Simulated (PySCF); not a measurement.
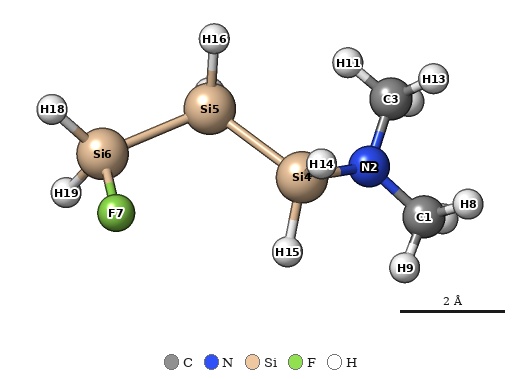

*The structure as given in the input (ball-and-stick view, seen at a tilt; atoms are numbered from 1 in the order of the input).*

C2H12FNSi3: excited-state calculation

C2H12FNSi3, SMILES CN(C)[SiH2][SiH2][SiH2]F, computed with TDDFT PBE0/6-31++G**, vertical, gas phase, core orbitals frozen in the response (PySCF 2.14.0).

The geometry comes from this level: GFN2-xTB. It belongs to a series of runs on one base structure; here: PBE0/6-31++G**; 12 states.

### The program's output
```
coarse grid: 16632 points
cycle   1  E = -1105.8926431011  dE =  3.543e-01  |g| = 5.777e-01  |ddm| = 4.133e+00
cycle   2  E = -1105.8007320154  dE =  9.191e-02  |g| = 9.316e-01  |ddm| = 1.998e+00
cycle   3  E = -1105.9609747127  dE = -1.602e-01  |g| = 5.229e-02  |ddm| = 1.242e+00
cycle   4  E = -1105.9614318606  dE = -4.571e-04  |g| = 2.526e-02  |ddm| = 8.865e-02
cycle   5  E = -1105.9615873523  dE = -1.555e-04  |g| = 4.472e-03  |ddm| = 4.176e-02
cycle   6  E = -1105.9615921829  dE = -4.831e-06  |g| = 8.699e-04  |ddm| = 1.049e-02
final grid: 145256 points
cycle   7  E = -1105.8920203487  dE = -2.200e-05  |g| = 7.877e-03  |ddm| = 7.060e-02
cycle   8  E = -1105.8920072603  dE =  1.309e-05  |g| = 1.080e-02  |ddm| = 2.599e-02
cycle   9  E = -1105.8920359229  dE = -2.866e-05  |g| = 1.233e-03  |ddm| = 1.764e-02
cycle  10  E = -1105.8920362566  dE = -3.337e-07  |g| = 1.279e-04  |ddm| = 1.809e-03
cycle  11  E = -1105.8920362601  dE = -3.527e-09  |g| = 3.229e-05  |ddm| = 3.968e-04
cycle  12  E = -1105.8920362604  dE = -2.883e-10  |g| = 1.255e-05  |ddm| = 1.336e-04
```

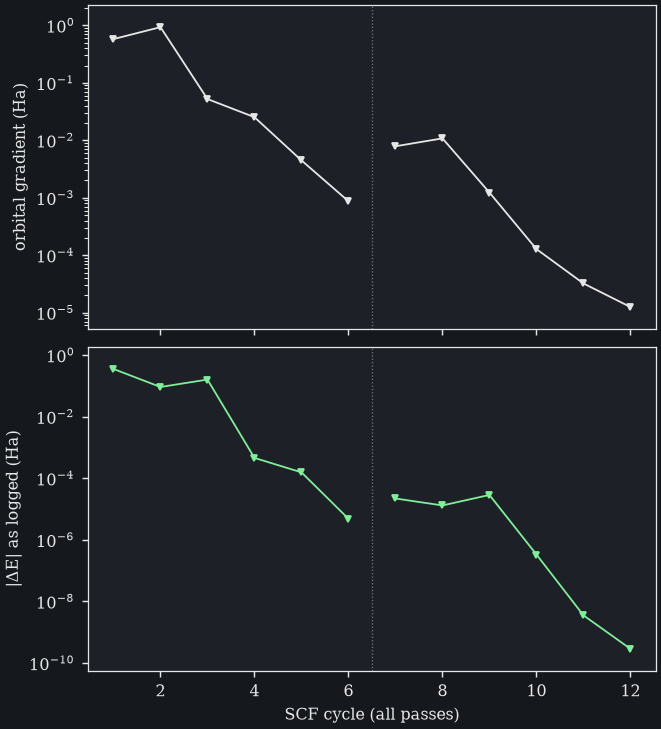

*Convergence of the self-consistent field: orbital gradient and size of the energy change against the SCF cycle. The dotted line marks the change from a coarse to the final integration grid.*

The first 6 cycles use a coarse grid, the final grid takes over at cycle 7, and the field converges after 12 cycles in all.

```
converged SCF energy = -1105.8920362604

Static polarisability (au): isotropic 114.882, principal 96.160 102.705 145.779

Singlet excitations
state   eV       nm        f      main configurations
  1   4.4014    281.7   0.00893   H->L 0.91
  2   4.8352    256.4   0.02218   H->L+1 0.88
  3   5.2407    236.6   0.01116   H->L+2 0.91
  4   5.5009    225.4   0.01821   H->L+3 0.92
  5   5.7858    214.3   0.01110   H->L+4 0.94
  6   6.0629    204.5   0.00558   H->L+5 0.86
  7   6.1416    201.9   0.16728   H-1->L 0.84
  8   6.2633    198.0   0.02124   H->L+6 0.65, H->L+7 0.21
  9   6.3618    194.9   0.00449   H->L+7 0.51, H->L+8 0.24, H->L+6 0.16
 10   6.6084    187.6   0.00465   H->L+10 0.54, H->L+9 0.36
 11   6.6499    186.4   0.02357   H->L+9 0.56, H->L+10 0.32
 12   6.6684    185.9   0.01555   H-1->L+1 0.26, H->L+8 0.25, H-2->L 0.20

Triplet excitations (Tamm-Dancoff, eV): 4.2135 4.7197 5.0951 5.3587 5.4000
```

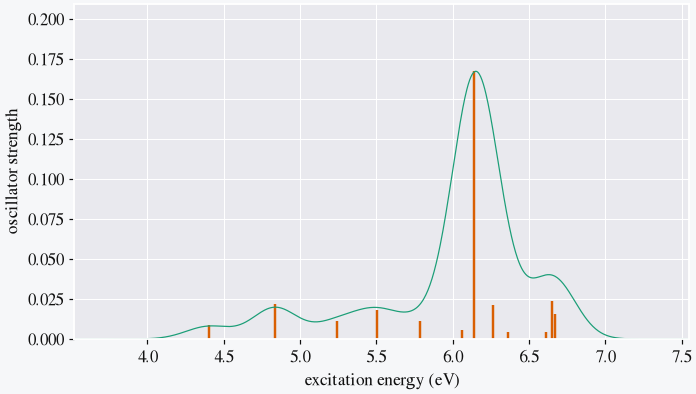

*Computed excitations as sticks (degenerate states added up, dark ones marked on the axis), with a Gaussian envelope of 0.35 eV full width at half maximum, scaled to the tallest.*

Of the 12 states the lowest lies at 4.40 eV (f = 0.009); the strongest line is at 6.14 eV, or 202 nm (f = 0.167).

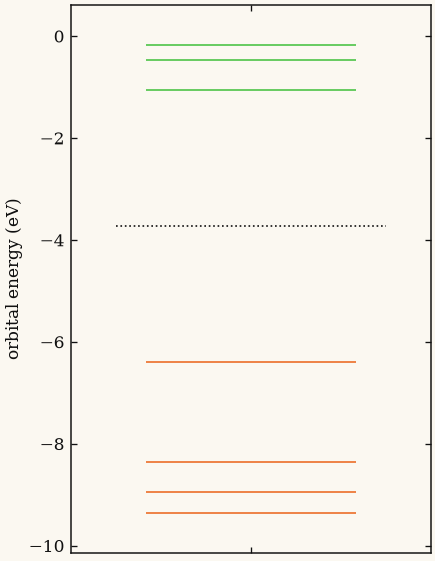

*Orbital energies near the frontier; the dotted line parts filled from empty levels, and levels within 0.02 eV of each other stand side by side.*

Highest filled −6.40 eV, lowest empty −1.06 eV, 5.34 eV apart.

The run was set up as follows.

### The input
```
{"job": {"kind": "uv", "xc": "PBE0", "basis": "6-31++G**", "nstates": 12, "ntriplets": 5, "tda": false}, "charge": 0, "multiplicity": 1}
C     -2.625409     1.061318    -0.283121
N     -1.522140     0.184009     0.013850
C     -1.968330    -1.090419     0.513602
Si     0.043579     0.804813     0.380145
Si     1.604956    -0.875552     0.044331
Si     3.664175    -0.120863    -0.659226
F      3.692686     1.465970    -0.327534
H     -3.204716     1.308719     0.615309
H     -2.252256     1.984571    -0.717845
H     -3.298959     0.580706    -0.999176
H     -1.115126    -1.742402     0.688119
H     -2.629723    -1.566302    -0.217310
H     -2.525134    -0.986411     1.453982
H      0.155158     1.391700     1.736858
H      0.185291     1.926764    -0.555321
H      1.807064    -1.668376     1.275864
H      1.172492    -1.912241    -0.913128
H      4.858661    -0.594826     0.035234
H      3.947927    -0.141926    -2.092095
```

The first line tells a small driver script what to run in PySCF; the rest is the geometry in Å.

Launch command:
```bash
OMP_NUM_THREADS=1 python <driver script> task.json out
```

### Key numbers

| quantity | value |
| --- | --- |
| outcome | converged |
| total energy | −1105.892036 hartree |
| HOMO | −6.40 eV |
| LUMO | −1.06 eV |
| dipole moment | 2.38 D |
| mean polarisability | 114.88 a.u. |
| lowest singlet excitation | 4.40 eV |
| hardware | 1 CPU thread, shared host |
| wall time | 39 s |
| peak memory | 0.92 GiB |

### Notes

Settings chosen away from the usual ones: PBE0/6-31++G**; 12 states.

Hardware used: one thread of AMD EPYC 7B13. The machine was shared with other jobs.
